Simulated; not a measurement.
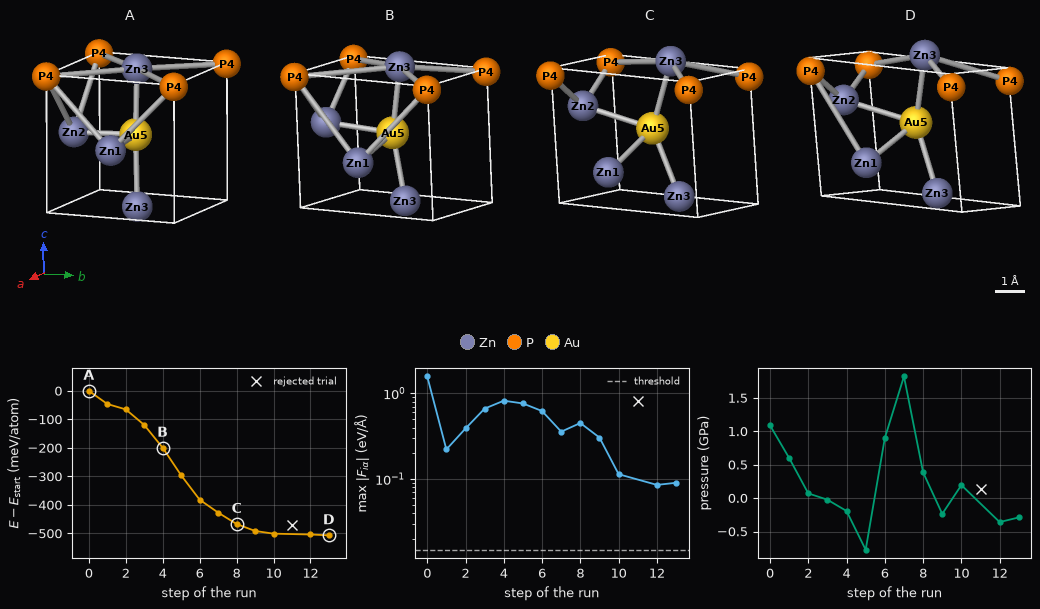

Frames of a relaxation of crystalline Zn$_{3}$PAu (built on the cubic perovskite type) (coarse preliminary run), marked on the history of the run. Style: ball-and-stick. Shown: the cell of the calculation, slightly off an axis.

Level of theory: DFT PBE, scalar-relativistic, plane waves, PAW. Set-up: plane-wave cutoff 420 eV; k-point mesh 6 × 6 × 6; occupations gaussian; smearing width 0.1 eV; no spin polarisation; cell and atoms relaxed; force threshold 0.015 eV/Å; at most 120 steps.

> Describe the path.

The run was cut off at its time limit before the relaxation converged, so the last structure is only a point on the way. The atom that moves furthest relative to the cell is Zn1 (1.26 Å along [0 −2 −3]). By element the largest moves are Zn 1.26 Å, P 0.44 Å, Au 0.30 Å. Cell: a 4.814 → 4.174 Å (−13.3 %), b 4.790 → 5.123 Å (+7.0 %), c 4.902 → 4.998 Å (+2.0 %), α 90.5° → 97.2°, β 89.6° → 77.9°, γ 91.0° → 103.5°. Volume −10.4 %. Some distances before and after: Zn2–P4 3.492 → 4.911 Å, Zn2–P4 (another image) 3.405 → 2.367 Å, Zn1–P4 3.376 → 2.351 Å, Zn2–P4 (another image) 3.369 → 2.381 Å. Bond angles that change, for instance: Zn1–Au5–Zn1 171.7° → 106.4°, Au5–Zn1–Au5 171.7° → 106.4°, Zn1–Au5–Zn3 95.3° → 142.3°. The space group stays P1 (No. 1). The energy falls by 507 meV per atom in 12 accepted moves (13 points after the start). The largest force component goes from 1.6 to 0.091 eV/Å. The pressure goes from 1.09 to −0.29 GPa. The line search rejected the trial step at point 11 of the run, counted from 0. From step 0 to 4: Zn1 moves most (0.55 Å), volume −4.5 %, energy −200 meV per atom. From step 4 to 8: Zn1 moves most (0.67 Å), volume −6.6 %, energy −267 meV per atom. From step 8 to 13: Zn2 moves most (0.30 Å), volume +0.5 %, energy −39.8 meV per atom.

```
step  E − E(0), meV/atom  largest force component, eV/Å  pressure, GPa  volume, Å³/atom      note
   0                0.00                         1.5793           1.09           22.603          
   1              -45.99                         0.2221           0.60           22.370          
   2              -65.00                         0.3899           0.07           22.388          
   3             -119.60                         0.6653          -0.02           22.023          
   4             -199.67                         0.8225          -0.19           21.594          
   5             -296.30                         0.7640          -0.77           21.285          
   6             -381.65                         0.6230           0.90           20.451          
   7             -426.91                         0.3580           1.82           20.161          
   8             -466.92                         0.4517           0.39           20.162          
   9             -491.31                         0.3055          -0.24           20.120          
  10             -500.77                         0.1142           0.19           19.863          
  11             -470.63                         0.8222           0.14           20.026  rejected
  12             -503.68                         0.0857          -0.36           20.147          
  13             -506.69                         0.0907          -0.29           20.261
```

Limits of the set-up: without a dispersion correction the spacing of layers or molecules that only dispersion holds together is unreliable.

Time and hardware: the PBE cell relaxation behind this (5 atoms in its input) was stopped at its time limit after 20 min of wall time on one thread of Arm Neoverse V1, with a peak memory of 0.65 GiB. Command: `dft run input.yaml --threads 1 --pin off --max-ram 2560MiB --backend cpu --events-out ev --progress --plain --runs-dir out`. The host was shared with other jobs. The program was a development build.
